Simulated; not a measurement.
```sh
dft run in.yaml --threads 2 --pin off --events-out ev --progress --plain --max-ram 5222MiB
```

```yaml
crystal:
  periodic: [false, false, false]
  atoms:
    - {symbol: C, position_ang: [0.233311, 0.297658, -2.084055]}
    - {symbol: O, position_ang: [0.000290, -0.064334, -3.121270]}
    - {symbol: Se, position_ang: [-0.525873, -0.382887, 2.127324]}
    - {symbol: H, position_ang: [0.621045, 0.528581, 2.093641]}
    - {symbol: H, position_ang: [-0.445534, -0.495880, 3.588822]}
basis:
  gaussian: {orbitals: "def2-TZVPPD.json"}
hamiltonian: {xc: {name: wB97M-V}}
```

Geometry: a pair of rigid molecules at a changed separation.

What structure does this define?

Formula CH2OSe. As SMILES it reads `[C-]#[O+].[SeH2]`. Judged by distances it falls into 2 fragments: CO, H2Se. Coordination: 1 Se bent.

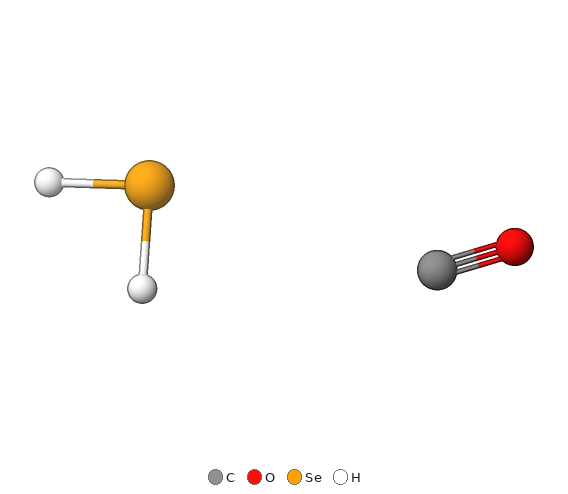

Run time: the wB97M-V/def2-TZVPPD run behind this (5 atoms in its input) took 7.5 s (wall time) on 2 threads of Arm Neoverse V1. The host was shared, so the time is rough. The program was a development build.
